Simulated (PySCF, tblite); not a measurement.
# C4H6OSe: geometry, infrared bands, NMR shifts and spin-spin couplings, part 2 of 2

tblite 0.8.0 and PySCF 2.14.0. Atoms count from 0. The steps go on from the part before.

## 5. Indirect couplings: B3LYP/pcSseg-1+pcJ-1

What the job is given:

```
{"job": {"kind": "j", "xc": "B3LYP", "basis": "pcJ-1"}, "charge": 0, "multiplicity": 1}
C      2.591888    -0.126373    -0.028396
C      1.300496    -0.233715     0.234220
Se     0.019765    -0.904282    -0.995721
C     -1.580208    -0.537861     0.089882
C     -1.795289     0.935306     0.246054
O     -1.099442     1.780546    -0.230605
H      3.004338    -0.408029    -0.983125
H      3.281646     0.252790     0.706600
H      0.875557     0.055220     1.185441
H     -2.436987    -0.985185    -0.419908
H     -1.480309    -1.017162     1.068112
H     -2.680257     1.188061     0.866139
```

With the program's defaults for keys left out, this is: B3LYP/pcJ-1 Se:pcSseg-1 indirect spin-spin coupling, non-relativistic, gas phase.

Standard output:

```text
coarse grid: 48064 points
cycle   1  E = -2632.4024909045  dE = -2.539e-01  |g| = 1.099e+00  |ddm| = 3.123e+00
cycle   2  E = -2631.8094842998  dE =  5.930e-01  |g| = 1.963e+00  |ddm| = 2.970e+00
cycle   3  E = -2632.5322285717  dE = -7.227e-01  |g| = 4.051e-01  |ddm| = 2.589e+00
cycle   4  E = -2632.5585430293  dE = -2.631e-02  |g| = 1.207e-01  |ddm| = 3.174e-01
cycle   5  E = -2632.5609105018  dE = -2.367e-03  |g| = 4.007e-02  |ddm| = 1.419e-01
cycle   6  E = -2632.5613538478  dE = -4.433e-04  |g| = 1.069e-02  |ddm| = 5.232e-02
cycle   7  E = -2632.5613765843  dE = -2.274e-05  |g| = 4.647e-03  |ddm| = 1.027e-02
cycle   8  E = -2632.5613820528  dE = -5.469e-06  |g| = 7.030e-04  |ddm| = 4.497e-03
final grid: 101352 points
cycle   9  E = -2632.5613464386  dE =  1.917e-07  |g| = 1.344e-03  |ddm| = 2.455e-03
cycle  10  E = -2632.5613452204  dE =  1.218e-06  |g| = 2.926e-03  |ddm| = 3.043e-03
cycle  11  E = -2632.5613467678  dE = -1.547e-06  |g| = 1.737e-04  |ddm| = 2.101e-03
cycle  12  E = -2632.5613467752  dE = -7.351e-09  |g| = 3.802e-05  |ddm| = 2.246e-04
cycle  13  E = -2632.5613467754  dE = -2.537e-10  |g| = 8.525e-06  |ddm| = 2.990e-05
converged SCF energy = -2632.5613467754

Indirect spin-spin couplings (Hz)
  i      j    bonds     total        FC       PSO       DSO        SD
  0 C    1 C    1     83.176    92.240    -9.299     0.234         -
  0 C    3 C    3      2.981     3.076     0.008    -0.103         -
  0 C    6 H    1    163.999   162.629     0.632     0.738         -
  0 C    7 H    1    171.331   170.091     0.578     0.663         -
  0 C    8 H    2      0.204     1.579    -0.994    -0.381         -
  0 C    9 H    4      1.087     1.281     0.307    -0.501         -
  0 C   10 H    4     -0.272    -0.148     0.128    -0.252         -
  0 C   11 H    5      0.425     0.481     0.229    -0.285         -
  1 C    3 C    2     -0.246    -0.152    -0.103     0.009         -
  1 C    4 C    3      0.325     0.355    -0.061     0.031         -
  1 C    5 O    4     -0.501    -0.546     0.083    -0.037         -
  1 C    6 H    2     -4.542    -3.070    -1.214    -0.258         -
  1 C    7 H    2      3.199     4.725    -1.210    -0.316         -
  1 C    8 H    1    180.546   179.419    -0.194     1.321         -
  1 C    9 H    3      7.454     7.786     0.252    -0.585         -
  1 C   10 H    3      2.645     2.632    -0.193     0.206         -
  1 C   11 H    4     -0.387    -0.373     0.185    -0.199         -
  3 C    4 C    1     40.097    41.937    -2.168     0.328         -
  3 C    5 O    2     -0.764    -3.174     2.396     0.014         -
  3 C    6 H    4     -0.380    -0.089     0.190    -0.480         -
  3 C    7 H    4      0.261     0.361     0.191    -0.292         -
  3 C    8 H    3      4.664     4.510    -0.257     0.411         -
  3 C    9 H    1    145.910   144.011     0.674     1.225         -
  3 C   10 H    1    148.828   146.957     0.631     1.240         -
  3 C   11 H    2     39.168    39.228    -0.053    -0.007         -
  4 C    5 O    1     30.561    10.525    20.108    -0.071         -
  4 C    6 H    5     -0.315    -0.182     0.163    -0.295         -
  4 C    7 H    5     -0.274    -0.227     0.138    -0.185         -
  4 C    9 H    2     -4.403    -4.485    -0.064     0.146         -
  4 C   10 H    2     -1.399    -1.448    -0.095     0.143         -
  4 C   11 H    1    176.739   176.709    -1.088     1.119         -
  5 O    8 H    5     -0.483    -0.228    -0.097    -0.157         -
  5 O    9 H    3     -1.967    -2.507     0.318     0.222         -
  5 O   10 H    3     -1.782    -2.335     0.323     0.230         -
  5 O   11 H    2     -4.243    -7.529     2.911     0.375         -
  6 H    7 H    2     -1.943    -2.557     3.921    -3.307         -
  6 H    8 H    3     19.081    19.270     2.700    -2.889         -
  6 H    9 H    5     -0.832     0.035     0.914    -1.781         -
  6 H   10 H    5     -0.712    -0.131     0.810    -1.391         -
  6 H   11 H    6     -0.362    -0.063     0.933    -1.233         -
  7 H    8 H    3     12.075    12.103     0.230    -0.258         -
  7 H    9 H    5      0.196     0.644     1.058    -1.506         -
  7 H   10 H    5     -0.358    -0.191     0.505    -0.672         -
  8 H    9 H    4     -0.535    -0.301     1.176    -1.410         -
  8 H   10 H    4      0.536    -0.132    -1.611     2.279         -
  8 H   11 H    5      0.805     0.632     0.274    -0.101         -
  9 H   10 H    2    -19.246   -20.319     2.438    -1.365         -
  9 H   11 H    3      0.844     0.511     0.492    -0.160         -
 10 H   11 H    3      0.731     0.395     0.365    -0.029         -
```

Wall time 60 s (1 thread of Arm Neoverse N1, shared host); peak memory 0.96 GiB.

Couplings of 1 Hz or more, nine at most for each number of bonds, with means over like pairs (isotopes 13C, 1H, 17O):

| pair | bonds | J (Hz) | Fermi contact (Hz) | dihedral (°) |
| --- | --- | --- | --- | --- |
| C1–H8 | 1 | 180.5 | 179.4 | – |
| C4–H11 | 1 | 176.7 | 176.7 | – |
| C0–H7 | 1 | 171.3 | 170.1 | – |
| C0–H6 | 1 | 164.0 | 162.6 | – |
| C3–H9 | 1 | 147.4 | 145.5 | – |
| C0–C1 | 1 | 83.2 | 92.2 | – |
| C3–C4 | 1 | 40.1 | 41.9 | – |
| C4–O5 | 1 | 30.6 | 10.5 | – |
| C3–H11 | 2 | 39.2 | 39.2 | – |
| H9–H10 | 2 | -19.2 | -20.3 | – |
| C1–H6 | 2 | -4.5 | -3.1 | – |
| O5–H11 | 2 | -4.2 | -7.5 | – |
| C1–H7 | 2 | 3.2 | 4.7 | – |
| C4–H9 | 2 | -2.9 | -3.0 | – |
| H6–H7 | 2 | -1.9 | -2.6 | – |
| H6–H8 | 3 | 19.1 | 19.3 | -179 |
| H7–H8 | 3 | 12.1 | 12.1 | 0 |
| C1–H9 | 3 | 5.0 | 5.2 | – |
| C3–H8 | 3 | 4.7 | 4.5 | 6 |
| C0–C3 | 3 | 3.0 | 3.1 | -174 |
| O5–H9 | 3 | -1.9 | -2.4 | -118 |

The spin-dipole term was not solved, so all couplings lack that part.

The response was solved for the nuclei of C, H alone, so couplings that need other nuclei can be missing.

Quadrupole couplings from the field gradients of the same density:

| atom | isotope | eQq/h (MHz) | η |
| --- | --- | --- | --- |
| O5 | 17O | 12.4 | 0.64 |

Joined with the shifts from before (PBE0/pcSseg-1, unscaled), the couplings predict the line list below for 600 MHz.

¹H NMR δ 10.01 (s, 1H), 5.93 (dd, J = 19.1, 12.1 Hz, 1H), 5.78 (dd, J = 12.1, 1.9 Hz, 1H), 5.54 (dd, J = 19.1, 1.9 Hz, 1H), 3.62 (s, 2H).

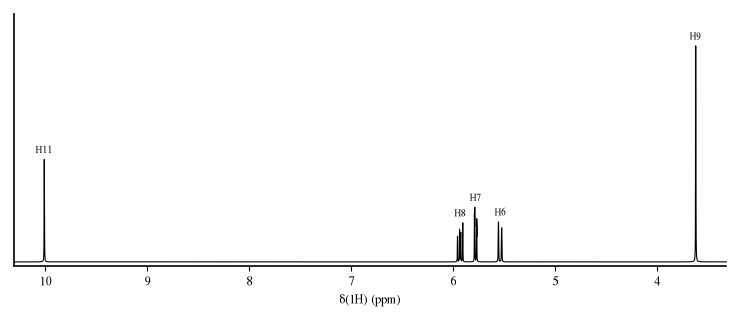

Simulated proton spectrum at 600 MHz, by exact diagonalisation of each spin system; lines 1.2 Hz wide, exchangeable protons uncoupled.

## 6. Outcome

The summary covers parts 1 to 2.

```
                                                              quantity                              value
                             strongest single infrared mode (GFN2-xTB)              1794 cm⁻¹, 214 km/mol
                                          zero-point energy (GFN2-xTB)                      53.4 kcal/mol
                                ¹³C shifts against TMS (PBE0/pcSseg-1)      197.1, 148.4, 119.9, 51.2 ppm
¹H shifts against TMS (PBE0/pcSseg-1, means over atoms taken as alike)  10.01, 5.93, 5.78, 5.54, 3.62 ppm
                             ⁷⁷Se shifts against Me2Se (PBE0/pcSseg-1)                            228 ppm
                                ¹⁷O shifts against H2O (PBE0/pcSseg-1)                          729.2 ppm
                                 surface potential, least and greatest                 -1.67 V and 1.45 V
                  largest coupling of the table (B3LYP/pcSseg-1+pcJ-1)            ¹J(C,H) C1–H8, 180.5 Hz
```

**Reading.** Over 128 steps the energy fell by 0.413 eV; of the close pairs, C4–O5 changed most, 1.235 to 1.194 Å. No mode is imaginary among the 30: a minimum at this level. The strongest single mode, at 1794 cm⁻¹, moves mainly C4 and O5. Unscaled tight-binding wavenumbers are off by several per cent, some by more. Its intensities can rank the bands wrongly. C4 (aldehyde carbonyl carbon) lies farthest downfield among carbon, at 197.1 ppm; the double bond to the heteroatom, with no lone-pair donor beside it, deshields it most. The most deshielded hydrogen is H11 (hydrogen on an aldehyde carbonyl carbon), at 10.01 ppm: the C=O anisotropy and electron withdrawal place aldehyde protons far downfield. At PBE0/pcSseg-1: The largest span, 1420 ppm, is at O5, where the paramagnetic term is -797 ppm. At PBE0/pcSseg-1, counted by nearest atom on the grid, the HOMO lies on Se2 63 %; C0 17 %, the LUMO on C4 44 %; O5 34 %. Of the pairs tabulated at B3LYP/pcSseg-1+pcJ-1, C1–H8 couples most strongly (180.5 Hz; Fermi contact 179.4 Hz). Couplings across rotatable bonds belong to this one conformer; where others are populated, the observed values are averages. Spin-orbit coupling is left out, which matters for shieldings and couplings at and beside the heavy atoms.
